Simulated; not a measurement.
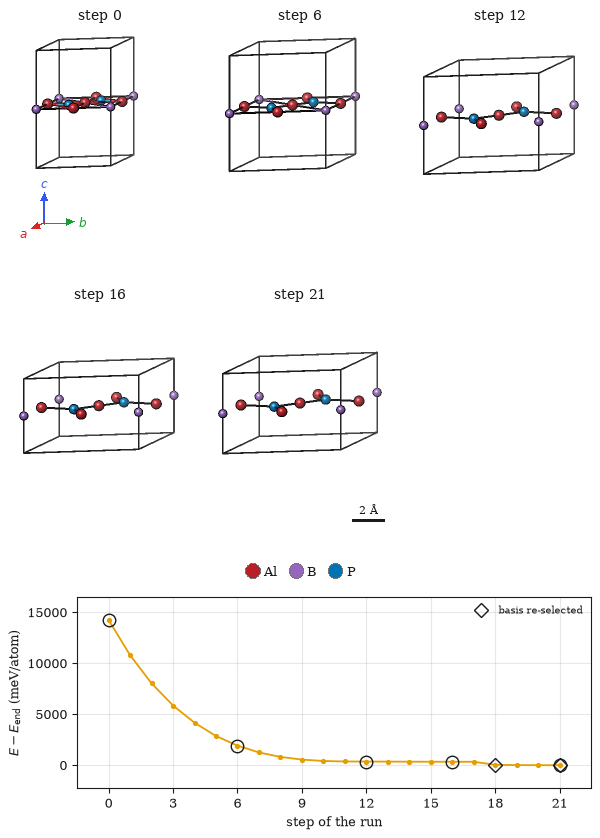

Frames of a relaxation of crystalline Al$_{3}$BP$_{2}$ (a generated structure, set up in P6/mmm) (coarse preliminary run), marked on the history of the run. The picture is a ball-and-stick view of the cell of the calculation, seen slightly off an axis.

Method: DFT PBE, scalar-relativistic, plane waves, PAW.

Input
```yaml
crystal:
  lattice:
    - [4.86443288, 0.0, 0.0]
    - [-2.43221644, 4.21272245, 0.0]
    - [0.0, 0.0, 7.60148533]
  atoms:
    - { symbol: Al, position: [0.5, 0.0, 0.5] }
    - { symbol: Al, position: [0.0, 0.5, 0.5] }
    - { symbol: Al, position: [0.5, 0.5, 0.5] }
    - { symbol: B, position: [0.0, 0.0, 0.5] }
    - { symbol: P, position: [0.33333333, 0.66666667, 0.5] }
    - { symbol: P, position: [0.66666667, 0.33333333, 0.5] }
basis:
  ecutwfc: 420
kpoints:
  mp_grid: { grid: [6, 6, 2] }
hamiltonian:
  xc: pbe
scf:
  occupations: { method: gaussian, width: 0.1 }
  lower_state_search: "off"
output:
  forces: true
  stress: true
  eigenvalues: true
relax:
  adjacent_minimum: "off"
  f_tol: 0.04
  max_steps: 70
  cell: { stress_tol: 0.4 }
```

Launched with:
```bash
dft run input.yaml --threads 1 --pin off --max-ram 2560MiB --backend cpu --events-out ev --progress --plain --runs-dir out
```

Describe the path.

After 19 accepted moves (21 points after the start) the energy has fallen by 14256 meV per atom. All forces vanish by symmetry, so only the cell relaxes. Pressure: 162.25 GPa at the start and 0.35 GPa at the end. At 2 points the geometry stayed and the basis and grid were re-selected for the new cell (energy shift of 299 meV per atom at most each time). No atom moves by more than 0.005 Å relative to the cell. Cell: a = b 4.864 → 7.713 Å (+58.6 %), c 7.601 → 5.161 Å (−32.1 %). Volume +70.7 %. Near-neighbour distances that change, for instance: P5–P6 2.808 → 4.453 Å, Al1–Al2 2.432 → 3.857 Å, Al1–B4 2.432 → 3.857 Å, Al1–P5 1.404 → 2.227 Å. Near contacts open: Al1–Al2 (2.43 → 3.86 Å), Al1–Al3 (2.43 → 3.86 Å), Al1–B4 (2.43 → 3.86 Å), Al2–Al3 (2.43 → 3.86 Å). The space group stays P6/mmm (No. 191). Energy changes below include the shifts from bases selected anew. From step 0 to 6: volume +64.6 %, energy −12327 meV per atom. From step 6 to 12: volume +19.9 %, energy −1569 meV per atom. From step 12 to 16: volume −23.9 %, energy −18.6 meV per atom. From step 16 to 21: volume +13.7 %, energy −341 meV per atom.

```json
{"step": "0", "E − E(0), meV/atom": "0.00", "pressure, GPa": "162.25", "volume, Å³/atom": "25.962", "note": ""}
{"step": "1", "E − E(0), meV/atom": "-3453.21", "pressure, GPa": "124.41", "volume, Å³/atom": "28.555", "note": ""}
{"step": "2", "E − E(0), meV/atom": "-6220.80", "pressure, GPa": "94.38", "volume, Å³/atom": "31.271", "note": ""}
{"step": "3", "E − E(0), meV/atom": "-8393.94", "pressure, GPa": "70.43", "volume, Å³/atom": "34.108", "note": ""}
{"step": "4", "E − E(0), meV/atom": "-10081.77", "pressure, GPa": "51.99", "volume, Å³/atom": "37.063", "note": ""}
{"step": "5", "E − E(0), meV/atom": "-11390.15", "pressure, GPa": "37.42", "volume, Å³/atom": "39.586", "note": ""}
{"step": "6", "E − E(0), meV/atom": "-12327.36", "pressure, GPa": "25.89", "volume, Å³/atom": "42.721", "note": ""}
{"step": "7", "E − E(0), meV/atom": "-13002.18", "pressure, GPa": "17.59", "volume, Å³/atom": "44.377", "note": ""}
{"step": "8", "E − E(0), meV/atom": "-13440.27", "pressure, GPa": "10.73", "volume, Å³/atom": "47.477", "note": ""}
{"step": "9", "E − E(0), meV/atom": "-13701.41", "pressure, GPa": "5.81", "volume, Å³/atom": "50.594", "note": ""}
{"step": "10", "E − E(0), meV/atom": "-13838.22", "pressure, GPa": "2.45", "volume, Å³/atom": "53.279", "note": ""}
{"step": "11", "E − E(0), meV/atom": "-13886.57", "pressure, GPa": "0.41", "volume, Å³/atom": "53.277", "note": ""}
{"step": "12", "E − E(0), meV/atom": "-13895.93", "pressure, GPa": "-0.19", "volume, Å³/atom": "51.218", "note": ""}
{"step": "13", "E − E(0), meV/atom": "-13901.93", "pressure, GPa": "-0.40", "volume, Å³/atom": "48.480", "note": ""}
{"step": "14", "E − E(0), meV/atom": "-13907.38", "pressure, GPa": "-0.36", "volume, Å³/atom": "45.403", "note": ""}
{"step": "15", "E − E(0), meV/atom": "-13911.62", "pressure, GPa": "-0.19", "volume, Å³/atom": "42.169", "note": ""}
{"step": "16", "E − E(0), meV/atom": "-13914.58", "pressure, GPa": "-0.06", "volume, Å³/atom": "38.985", "note": ""}
{"step": "17", "E − E(0), meV/atom": "-13917.27", "pressure, GPa": "-0.04", "volume, Å³/atom": "35.889", "note": ""}
{"step": "18", "E − E(0), meV/atom": "-14215.86", "pressure, GPa": "2.48", "volume, Å³/atom": "35.889", "note": "same geometry, new basis"}
{"step": "19", "E − E(0), meV/atom": "-14241.42", "pressure, GPa": "1.18", "volume, Å³/atom": "40.127", "note": ""}
{"step": "20", "E − E(0), meV/atom": "-14251.22", "pressure, GPa": "0.26", "volume, Å³/atom": "44.321", "note": ""}
{"step": "21", "E − E(0), meV/atom": "-14255.72", "pressure, GPa": "0.35", "volume, Å³/atom": "44.321", "note": "same geometry, new basis"}
```

Limits of the set-up: the k-point mesh may be coarse for a cell with partly filled bands.

Time and hardware: the PBE cell relaxation behind this (6 atoms in its input) took 2.1 min of wall time on one thread of Intel Xeon at 2.7 GHz, with a peak memory of 0.48 GiB. The host was shared, and the program was a development build.
